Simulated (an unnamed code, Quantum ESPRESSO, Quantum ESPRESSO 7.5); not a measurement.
# Nb(100), 5 layers, one monolayer of Na on top sites: vacuum level and surface dipole

Wanted: work functions and the surface dipole of Nb(100), 5 layers, one monolayer of Na on top sites at several levels, with their cost.

Main program and level: Quantum ESPRESSO 7.5; plane-wave DFT, PBE, GBRV ultrasoft pseudopotentials (geometry and cross-check by the unnamed code with PAW datasets; geometry under PBE).

## 1. Starting point

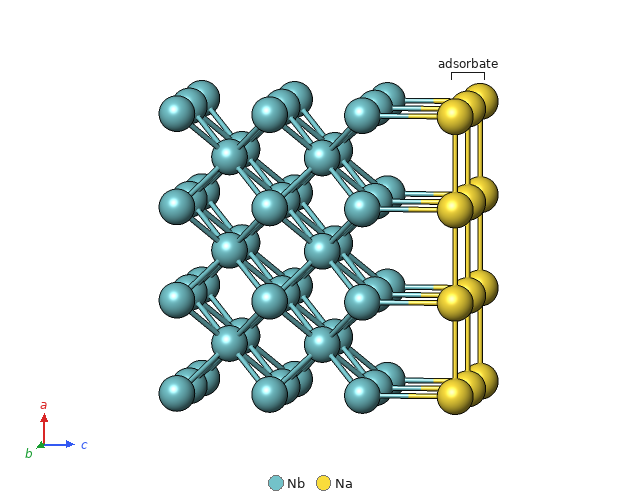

The cell as given, from the side, with the c axis across the page (niobium teal, sodium yellow). 3×2×1 cells are drawn. Some periodic images of atoms are drawn too.

The cell holds 6 atoms: 5 Nb and 1 Na. Cell: a = 3.300 Å, b = 3.300 Å, c = 25.600 Å, α = 90.0°, β = 90.0°, γ = 90.0°. It derives from Nb. Vacuum lies along c.

## 2. Relaxation with the unnamed code

A relaxation in the unnamed code fixes the structure of this slab for the runs on it.

input.yaml reads:

```yaml
crystal:
  lattice:
    - [3.3, 0.0, 0.0]
    - [0.0, 3.3, 0.0]
    - [0.0, 0.0, 25.6]
  atoms:
    - { symbol: Nb, position: [0.0, 0.0, 0.32421875] }
    - { symbol: Nb, position: [0.5, 0.5, 0.388671875] }
    - { symbol: Nb, position: [0.0, 0.0, 0.453125] }
    - { symbol: Nb, position: [0.5, 0.5, 0.517578125] }
    - { symbol: Nb, position: [0.0, 0.0, 0.58203125] }
    - { symbol: Na, position: [0.0, 0.0, 0.7109375] }
kpoints:
  mp_grid: { grid: [8, 8, 1] }
hamiltonian:
  xc: pbe
scf:
  occupations: { method: fermi_dirac, width: 0.1 }
  convergence: { dr2_threshold: 1.0e-08 }
efield:
  axis: 3
  dipole_correction: true
  ramp_position: 0.97
  ramp_width: 0.04
relax:
  f_tol: 0.01
  constraints: [{ sites: [0, 1, 2] }]
output:
  write_potential: true
  write_density: true
  volumetric_format: npy
```

Run with:

```bash
> dft run input.yaml --threads 4 --pin off --max-ram 8192MiB --backend cpu --events-out ev --progress --plain --runs-dir out
```

Numbers of over 12 decimals in the logs are rounded to 6 here.

Output:

```text
Engine: dft, aarch64-unknown-linux-gnu
Pseudopotentials: kind: paw
Pseudopotential: Nb, paw, valence charge 13, recommended cutoff 420 eV (normal), Nb.paw
Pseudopotential: Na, paw, valence charge 9, recommended cutoff 420 eV (normal), Na.paw
Functional definition: PBE
  parameter kappa = 0.804
  parameter beta = 0.066725
  exchange = pbe_x(kappa = kappa, mu = beta*pi^2/3)
  correlation = pbe_c(beta = beta)
Crystal: 6 atoms, lattice volume = 278.784 Å³
Basis set: ecut = 420 eV, 5549 PW (Γ), exchange–correlation on 48×48×360 points (8 copies of the dense FFT grid, shifted against one another)
Bands: 45, of which v1, the nominal top of the filled ones, is band 37 counted from 1 (36 counted from 0)
Symmetry: 8 space group operations
Space group: P4mm (ITA 99), of the structure as read, at distance tolerance 6.5e-5 Å
k-points: 15 of 64
Non-local potential: Nb, projectors of the file, l = 0: 3, l = 1: 2, l = 2: 2, l = 3: 1
Non-local potential: Na, projectors of the file, l = 0: 3, l = 1: 2, l = 2: 1
PAW form: soft (Blöchl's): semilocal exchange-correlation on the pseudo side does not see the compensation charge
PAW one-centre angular grid: Nb, 590 points (default); XC on 64 Gauss nodes
PAW one-centre angular grid: Na, 110 points (default); XC on 64 Gauss nodes
Initial density: superposition of atomic densities (neutral atoms: chi_scale 0, normalization atom), corrected by the library's trained network
Initial wavefunctions: pseudopotential atomic-orbital guess
Functional: x = pbe(κ = 0.804, μ = 0.219515), c = pbe(β = 0.066725)
SCF iter   1: F=—  HF=-24244.813026 eV  |F-HF|=—  |Δ(HF+E_count)|=         —  Δρ=1.06e-2  dr2=1.05e1  ethr=1.77e-3  p=0.011 e·Å  D=7.34e-3 V/Å  ΔV_dip=-0.19 eV  dr2_dipole=3.48e0  V_vac-E_F(+/−)=3.70/3.89 eV  ⟨swp⟩=8.4  Hψ=2950  notcnv=0
efield: sawtooth ramp at fractional position 0.9700 (set: `efield.ramp_position`, or a place that a band, a saddle search or an elastic batch's reference lends), width 0.0400; the density the first Hamiltonian is built on has a dipole p = 0.011 e·Å; the dipole correction subtracts the counter field D = 7.34e-3 V/Å, which shifts the + side's vacuum level by -0.19 eV against the − side's; the planar-averaged density in the ramp window peaks in size at 3.2e-5 e/Å³
preconditioner: auto → LDOS  [metal: Δε(μ)=0.029 eV  Ē_g=3.087 eV  σ=0.100 eV  W_gap=0.07  n_scr=52 (ndim 8)  ℏωp=11.3 eV  f_vac=0.477  D(μ)=7.06/eV (n_scr^D=44)  β→1.0]
SCF iter   2: F=—  HF=-24244.576182 eV  |F-HF|=—  |Δ(HF+E_count)|=   2.37e-1  Δρ=6.59e-3  dr2=1.65e0  ethr=1.77e-3  p=0.053 e·Å  D=3.43e-2 V/Å  ΔV_dip=-0.88 eV  dr2_dipole=2.52e-1  V_vac-E_F(+/−)=2.77/3.65 eV  ⟨swp⟩=3.2  Hψ=1013  notcnv=0
SCF iter   3: F=—  HF=-24244.532544 eV  |F-HF|=—  |Δ(HF+E_count)|=   4.36e-2  Δρ=1.03e-3  dr2=6.46e-2  ethr=1.77e-3  p=0.038 e·Å  D=2.46e-2 V/Å  ΔV_dip=-0.63 eV  dr2_dipole=2.45e-2  V_vac-E_F(+/−)=3.08/3.71 eV  ⟨swp⟩=2.0  Hψ=746  notcnv=0
SCF iter   4: F=—  HF=-24244.532546 eV  |F-HF|=—  |Δ(HF+E_count)|=   2.49e-6  Δρ=4.00e-4  dr2=1.46e-3  ethr=8.73e-5  p=0.040 e·Å  D=2.59e-2 V/Å  ΔV_dip=-0.66 eV  dr2_dipole=6.65e-4  V_vac-E_F(+/−)=3.03/3.70 eV  ⟨swp⟩=1.3  Hψ=723  notcnv=0
SCF iter   5: F=—  HF=-24244.532532 eV  |F-HF|=—  |Δ(HF+E_count)|=   1.45e-5  Δρ=1.20e-4  dr2=4.07e-4  ethr=1.97e-6  p=0.039 e·Å  D=2.55e-2 V/Å  ΔV_dip=-0.65 eV  dr2_dipole=2.09e-4  V_vac-E_F(+/−)=3.04/3.70 eV  ⟨swp⟩=2.3  Hψ=1016  notcnv=0
SCF iter   6: F=—  HF=-24244.532545 eV  |F-HF|=—  |Δ(HF+E_count)|=   1.30e-5  Δρ=3.84e-5  dr2=1.46e-5  ethr=5.51e-7  p=0.039 e·Å  D=2.53e-2 V/Å  ΔV_dip=-0.65 eV  dr2_dipole=9.23e-8  V_vac-E_F(+/−)=3.05/3.70 eV  ⟨swp⟩=1.5  Hψ=699  notcnv=0
SCF iter   7: F=—  HF=-24244.532492 eV  |F-HF|=—  |Δ(HF+E_count)|=   5.24e-5  Δρ=1.07e-5  dr2=1.07e-6  ethr=1.97e-8  p=0.039 e·Å  D=2.53e-2 V/Å  ΔV_dip=-0.65 eV  dr2_dipole=2.82e-7  V_vac-E_F(+/−)=3.06/3.70 eV  ⟨swp⟩=2.7  Hψ=1075  notcnv=0
SCF iter   8: F=—  HF=-24244.532588 eV  |F-HF|=—  |Δ(HF+E_count)|=   9.53e-5  Δρ=5.34e-6  dr2=3.17e-7  ethr=1.44e-9  p=0.039 e·Å  D=2.53e-2 V/Å  ΔV_dip=-0.65 eV  dr2_dipole=9.33e-9  V_vac-E_F(+/−)=3.06/3.70 eV  ⟨swp⟩=2.1  Hψ=1092  notcnv=0
SCF iter   9: F=—  HF=-24244.532588 eV  |F-HF|=—  |Δ(HF+E_count)|=   1.46e-9  Δρ=1.58e-6  dr2=2.32e-8  ethr=4.29e-10  p=0.039 e·Å  D=2.54e-2 V/Å  ΔV_dip=-0.65 eV  dr2_dipole=1.44e-10  V_vac-E_F(+/−)=3.06/3.71 eV  ⟨swp⟩=2.1  Hψ=1043  notcnv=0
SCF iter  10: F=-24244.532588 eV  HF=-24244.532588 eV  |F-HF|=7.09e-10  |Δ(HF+E_count)|=   1.86e-9  Δρ=5.93e-7  dr2=3.10e-9  ethr=1.35e-11  p=0.039 e·Å  D=2.54e-2 V/Å  ΔV_dip=-0.65 eV  dr2_dipole=1.49e-11  V_vac-E_F(+/−)=3.06/3.71 eV  ⟨swp⟩=9.9  Hψ=4684  notcnv=0
WARN: efield: at this solve's end the planar-averaged density reaches 1.08e-5 e/Å³ inside the ramp window [0.9309, 0.0491] (bound 1e-5 e/Å³), and -4.53e-6 e/Å³ on another of its planes; the window's nearer edge stands 5.63 Å from this solve's nearest atom along the axis. Its work functions, free energy, forces, stress, dipole, levels and responses can be off, and this figure does not tell by how much. A short vacuum, a low `basis.ecutwfc` or `basis.ecutrho_ratio` and negative occupations (`scf.occupations.method`) can put density there. See the manual's quickstart, § The vacuum guard
SCF 1 converged in 10 iterations: F = -24244.532588 eV  dr2 = 3.10e-9
  greatest PAW one-centre occupation: 0.999 electrons in one spin orbital (limit 2), on the Na atom at site 5 (counted from 0), in its partial waves of l = 0
relax step   1: F+E_penalty+E_count = -24244.53258752 eV  Δ(F+E_penalty+E_count) = +0.000e0 eV  max|allowed force component| = 1.041e0 eV/Å  Δτ_max = 0.0000 Å  (10 SCF iters, accepted)
Initial density: handed on by an earlier stage of this run
Initial wavefunctions: those handed on with the density
SCF iter   1: F=—  HF=-24244.744791 eV  |F-HF|=—  |Δ(HF+E_count)|=         —  Δρ=1.41e-2  dr2=3.94e0  ethr=3.10e-3  p=0.039 e·Å  D=2.54e-2 V/Å  ΔV_dip=-0.65 eV  dr2_dipole=4.71e-1  V_vac-E_F(+/−)=3.14/3.79 eV  ⟨swp⟩=6.7  Hψ=1836  notcnv=0
efield: sawtooth ramp at fractional position 0.9700 (set: `efield.ramp_position`, or a place that a band, a saddle search or an elastic batch's reference lends), width 0.0400; the density the first Hamiltonian is built on has a dipole p = 0.039 e·Å; the dipole correction subtracts the counter field D = 2.54e-2 V/Å, which shifts the + side's vacuum level by -0.65 eV against the − side's; the planar-averaged density in the ramp window peaks in size at 1.1e-5 e/Å³
[...]
SCF iter   5: F=—  HF=-24244.640260 eV  |F-HF|=—  |Δ(HF+E_count)|=   6.83e-5  Δρ=5.97e-5  dr2=1.51e-5  ethr=2.74e-7  p=0.042 e·Å  D=2.74e-2 V/Å  ΔV_dip=-0.70 eV  dr2_dipole=1.32e-9  V_vac-E_F(+/−)=3.02/3.72 eV  ⟨swp⟩=3.0  Hψ=1301  notcnv=0
SCF iter   6: F=—  HF=-24244.640230 eV  |F-HF|=—  |Δ(HF+E_count)|=   3.06e-5  Δρ=1.67e-5  dr2=2.15e-6  ethr=2.04e-8  p=0.042 e·Å  D=2.72e-2 V/Å  ΔV_dip=-0.70 eV  dr2_dipole=4.26e-7  V_vac-E_F(+/−)=3.02/3.72 eV  ⟨swp⟩=2.1  Hψ=900  notcnv=0
SCF iter   7: F=—  HF=-24244.640319 eV  |F-HF|=—  |Δ(HF+E_count)|=   8.89e-5  Δρ=5.82e-6  dr2=4.68e-7  ethr=2.90e-9  p=0.042 e·Å  D=2.71e-2 V/Å  ΔV_dip=-0.69 eV  dr2_dipole=7.54e-9  V_vac-E_F(+/−)=3.02/3.72 eV  ⟨swp⟩=2.1  Hψ=950  notcnv=0
SCF iter   8: F=—  HF=-24244.640319 eV  |F-HF|=—  |Δ(HF+E_count)|=   1.41e-8  Δρ=2.26e-6  dr2=4.25e-8  ethr=6.32e-10  p=0.042 e·Å  D=2.71e-2 V/Å  ΔV_dip=-0.69 eV  dr2_dipole=1.44e-8  V_vac-E_F(+/−)=3.02/3.72 eV  ⟨swp⟩=2.4  Hψ=967  notcnv=0
SCF iter   9: F=-24244.640319 eV  HF=-24244.640319 eV  |F-HF|=4.29e-9  |Δ(HF+E_count)|=   5.50e-9  Δρ=9.17e-7  dr2=7.79e-9  ethr=1.35e-11  p=0.042 e·Å  D=2.71e-2 V/Å  ΔV_dip=-0.69 eV  dr2_dipole=1.15e-10  V_vac-E_F(+/−)=3.02/3.72 eV  ⟨swp⟩=10.3  Hψ=4677  notcnv=0
SCF 3 converged in 9 iterations: F = -24244.640319 eV  dr2 = 7.79e-9
relax step   3: F+E_penalty+E_count = -24244.64031867 eV  Δ(F+E_penalty+E_count) = -7.758e-2 eV  max|allowed force component| = 2.137e-1 eV/Å  Δτ_max = 0.1270 Å  (9 SCF iters, accepted)
[...]
relax step   4: F+E_penalty+E_count = -24244.64246704 eV  Δ(F+E_penalty+E_count) = -2.148e-3 eV  max|allowed force component| = 9.161e-2 eV/Å  Δτ_max = 0.0464 Å  (8 SCF iters, accepted)
SCF iter   1: F=—  HF=-24244.644823 eV  |F-HF|=—  |Δ(HF+E_count)|=         —  Δρ=1.39e-3  dr2=3.17e-2  ethr=9.45e-4  p=0.042 e·Å  D=2.73e-2 V/Å  ΔV_dip=-0.70 eV  dr2_dipole=4.01e-3  V_vac-E_F(+/−)=3.02/3.72 eV  ⟨swp⟩=2.9  Hψ=1033  notcnv=0
efield: sawtooth ramp at fractional position 0.9700 (set: `efield.ramp_position`, or a place that a band, a saddle search or an elastic batch's reference lends), width 0.0400; the density the first Hamiltonian is built on has a dipole p = 0.042 e·Å; the dipole correction subtracts the counter field D = 2.73e-2 V/Å, which shifts the + side's vacuum level by -0.70 eV against the − side's; the planar-averaged density in the ramp window peaks in size at 9.4e-6 e/Å³
preconditioner: auto → LDOS  [metal: Δε(μ)=0.030 eV  Ē_g=3.031 eV  σ=0.100 eV  W_gap=0.08  n_scr=52 (ndim 8)  ℏωp=11.3 eV  f_vac=0.482  D(μ)=6.64/eV (n_scr^D=44)  β→1.0]
SCF iter   2: F=—  HF=-24244.643799 eV  |F-HF|=—  |Δ(HF+E_count)|=   1.02e-3  Δρ=4.88e-4  dr2=3.95e-3  ethr=4.28e-5  p=0.043 e·Å  D=2.77e-2 V/Å  ΔV_dip=-0.71 eV  dr2_dipole=4.23e-4  V_vac-E_F(+/−)=3.01/3.72 eV  ⟨swp⟩=1.4  Hψ=804  notcnv=0
SCF iter   3: F=—  HF=-24244.643708 eV  |F-HF|=—  |Δ(HF+E_count)|=   9.11e-5  Δρ=1.38e-4  dr2=2.65e-4  ethr=5.33e-6  p=0.042 e·Å  D=2.75e-2 V/Å  ΔV_dip=-0.70 eV  dr2_dipole=1.19e-5  V_vac-E_F(+/−)=3.01/3.72 eV  ⟨swp⟩=2.0  Hψ=823  notcnv=0
SCF iter   4: F=—  HF=-24244.643687 eV  |F-HF|=—  |Δ(HF+E_count)|=   2.16e-5  Δρ=3.76e-5  dr2=1.02e-5  ethr=3.57e-7  p=0.042 e·Å  D=2.74e-2 V/Å  ΔV_dip=-0.70 eV  dr2_dipole=2.43e-6  V_vac-E_F(+/−)=3.02/3.72 eV  ⟨swp⟩=2.1  Hψ=909  notcnv=0
SCF iter   5: F=—  HF=-24244.643646 eV  |F-HF|=—  |Δ(HF+E_count)|=   4.07e-5  Δρ=8.32e-6  dr2=4.14e-7  ethr=1.38e-8  p=0.042 e·Å  D=2.74e-2 V/Å  ΔV_dip=-0.70 eV  dr2_dipole=1.53e-7  V_vac-E_F(+/−)=3.02/3.72 eV  ⟨swp⟩=2.3  Hψ=1016  notcnv=0
SCF iter   6: F=—  HF=-24244.643738 eV  |F-HF|=—  |Δ(HF+E_count)|=   9.18e-5  Δρ=2.53e-6  dr2=7.64e-8  ethr=5.60e-10  p=0.042 e·Å  D=2.73e-2 V/Å  ΔV_dip=-0.70 eV  dr2_dipole=5.79e-8  V_vac-E_F(+/−)=3.02/3.72 eV  ⟨swp⟩=2.2  Hψ=1091  notcnv=0
SCF iter   7: F=-24244.643738 eV  HF=-24244.643738 eV  |F-HF|=5.23e-9  |Δ(HF+E_count)|=   4.31e-9  Δρ=8.93e-7  dr2=7.91e-9  ethr=1.35e-11  p=0.042 e·Å  D=2.73e-2 V/Å  ΔV_dip=-0.70 eV  dr2_dipole=2.26e-10  V_vac-E_F(+/−)=3.02/3.72 eV  ⟨swp⟩=7.7  Hψ=4887  notcnv=0
SCF 5 converged in 7 iterations: F = -24244.643738 eV  dr2 = 7.91e-9
relax step   5: F+E_penalty+E_count = -24244.64373788 eV  Δ(F+E_penalty+E_count) = -1.271e-3 eV  max|allowed force component| = 3.420e-3 eV/Å  Δτ_max = 0.0220 Å  (7 SCF iters, accepted)
NSCF: frozen V_eff on 15 k-points
the band table was solved once a step of the walk had ended and its energy, with any forces and stress, was formed, with the checks that follow a solve (3039 applications of the Hamiltonian). They found nothing against the state; the energy, forces and stress were not computed again (output.eigenvalues in the input reference)
WARN: The output density's exchange-correlation potential varies sharply where the density is thin. Do not read a vacuum level from v_tot or v_xc, or from such a field of the output density. On a cell that repeats whose density bears no net charge and no dipole along the vacuum's axis use v_es (v_loc + v_h of the components); under efield.dipole_correction with no amplitude use v_es + v_field, which holds any externa [...]
SCF converged after 7 iterations
Free energy (F): -24244.643738 eV
Harris-Foulkes:  -24244.643738 eV  (|F-HF|=5.23e-9)
Internal energy: -24244.415831 eV  (E = F + TS)
E sigma→0 (E₀):  -24244.529784 eV
Entropy (-TS):   -0.227907 eV (-37.985 meV/atom)
Fermi energy:    4.297352 eV
Dipole field:    D = 0.027316 V/Å  (p = 0.042085 e·Å, saw-weighted, corrected)
Work function:   Φ+ = 3.0172 eV   Φ− = 3.7166 eV
Levels:          The Fermi level and band energies are counted from a zero that moves with the ramp; work functions are not
--- Per-component energies (eV) ---
  E_band       = -1448.743666
  E_kinetic    = 2087.556779
  E_local      = -74288.147615  (includes V_loc(G=0)·N_el)
  E_nonlocal   = 717.206904
  E_hartree    = 35860.637850
  E_xc         = -911.778338
  E_vxc        = -1108.216648  (∫ρ·V_xc dr)
  E_paw        = -15630.688125  (= ΣΔE_a)
  E_vpaw       = -578.803071  (= ΣTr[D̂ρ^β])
  E_aug_tail   = 0.000005  (compensation charges beyond the density's cutoff)
  E_efield     = 0.000575  (sawtooth field / dipole correction)
  E_vefield    = 0.366621  (∫n·V_field dr)
  E_ewald      = 27920.796135
  E_smearing   = -0.227907  (= −TS)
  E_closure    = 0.000000  (closes the sum)
  Σ components = -24244.643738   (vs F -24244.643738, Δ=0.00e0)
--- Forces (eV/Å), atoms counted from 1 ---
  atom   1  Nb    -0.00000000     0.00000000     1.28152916
  atom   2  Nb     0.00000000     0.00000000    -1.27192909
  atom   3  Nb     0.00000000     0.00000000    -0.00523475
  atom   4  Nb    -0.00000000     0.00000000     0.00129779
  atom   5  Nb     0.00000000     0.00000000    -0.00223587
  atom   6  Na     0.00000000     0.00000000    -0.00342026
  max |Σ_I F_I| component: 6.99e-6 eV/Å
--- Band table (eV; the first three rows and the last of 15) ---
  k-point 0: bands = [... 33 lower, 4.2903, 4.4051, 4.4855, 4.4855, 4.5660, 4.6828, 4.6828, 5.1081, ... 4 higher]
  k-point 1: bands = [... 33 lower, 3.9790, 4.0409, 4.1414, 4.3097, 4.4479, 4.6673, 4.7964, 4.9118, ... 4 higher]
  k-point 2: bands = [... 33 lower, 3.5067, 3.6300, 3.9892, 4.1563, 4.1640, 4.4658, 4.6391, 5.4423, ... 4 higher]
  k-point 14: bands = [... 33 lower, 3.2769, 3.2769, 4.4586, 4.4586, 6.2718, 6.3899, 6.3899, 6.5356, ... 4 higher]
--- Relaxed structure (5 steps of the walk, 5 accepted, 0 SCFs on fresh bases) ---
  F+E_penalty+E_count = -24244.64373788 eV   max|allowed force component| = 3.420e-3 eV/Å
  atoms:
    - { symbol: Nb, position: [0.0, 0.0, 0.32421875] }
    - { symbol: Nb, position: [0.5, 0.5, 0.388672] }
    - { symbol: Nb, position: [0.0, 0.0, 0.453125] }
    - { symbol: Nb, position: [0.5, 0.5, 0.519097] }
    - { symbol: Nb, position: [0, 0.0, 0.575904] }
    - { symbol: Na, position: [0, 0.0, 0.704906] }
```

Wall time 21 s (4 threads of Arm Neoverse V1, shared host); peak memory 0.65 GiB.

The steps of the relaxation:

| step | energy less that of the first step (eV) | largest force component (eV/Å) |
| --- | --- | --- |
| 1 | 0.0000 | 1.0411 |
| 2 | -0.0302 | 1.2970 |
| 3 | -0.1077 | 0.2137 |
| 4 | -0.1099 | 0.0916 |
| 5 | -0.1112 | 0.0034 |

Forces are held to the 8 operations that the run works with; a distortion that breaks them can't arise in this run.

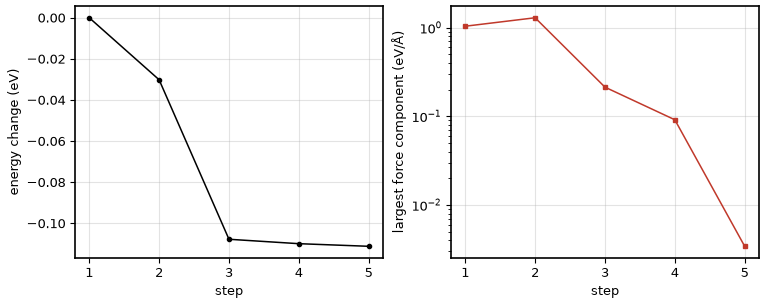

Energy and largest force along the relaxation.

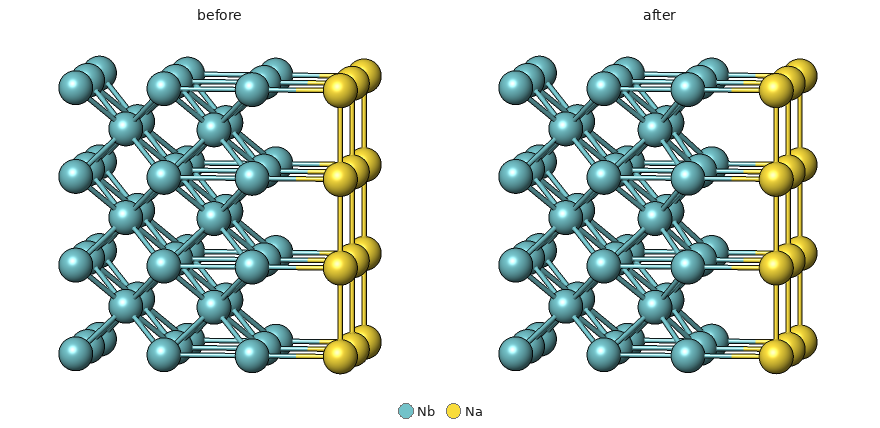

Before and after, at one scale.

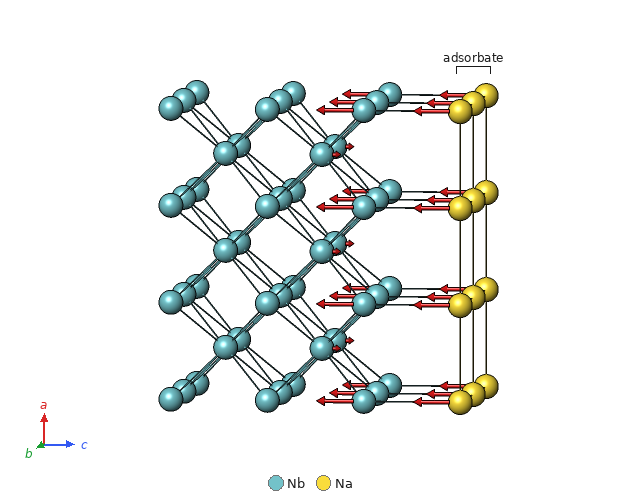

Displacements in the relaxation, exaggerated; the longest in the cell stands for 0.16 Å. 3×2×1 cells are drawn. Some periodic images of atoms are drawn too.

The atoms that moved most (Å):

| atom | dx | dy | dz | length |
| --- | --- | --- | --- | --- |
| Nb5 | 0.000 | 0.000 | -0.157 | 0.157 |
| Na6 | 0.000 | 0.000 | -0.154 | 0.154 |
| Nb4 | 0.000 | 0.000 | 0.039 | 0.039 |

The relaxed structure:

```xyz
6
Lattice="3.3000 0.0000 0.0000 0.0000 3.3000 0.0000 0.0000 0.0000 25.6000" Properties=species:S:1:pos:R:3
Nb    0.0000    0.0000    8.3000
Nb    1.6500    1.6500    9.9500
Nb    0.0000    0.0000   11.6000
Nb    1.6500    1.6500   13.2889
Nb    0.0000    0.0000   14.7431
Na    0.0000    0.0000   18.0456
```

The relaxation lowers the energy by 19 meV an atom. Held were the atoms numbered 1, 2 and 3; the forces quoted are those on the free ones.

Numbers from this step:

- free energy: -24244.6437 eV
- energy at zero smearing: -24244.5298 eV
- smearing term TS: 0.2279 eV
- Fermi energy: 4.297 eV
- symmetry operations: 8
- work function of the upper face: 3.017 eV
- work function of the lower face: 3.717 eV
- dipole along the normal: 0.04208 e·Å

[end of part 1 of 6]

[Logs are printed without paths, hosts, clocks, repeated set-up lines and the standing remarks that a program may print on its own settings, such as how far it seeks lower states.]

[Hosts, paths, dates, database ids (printed as entryN), source tags and the programs' standing remarks are cut or masked in the printed files.]

[Maps of the electrostatic potential energy from the unnamed code leave out the sawtooth potential of an applied field or a dipole correction, so their vacuum need not be flat; planar profiles and work functions include it.]
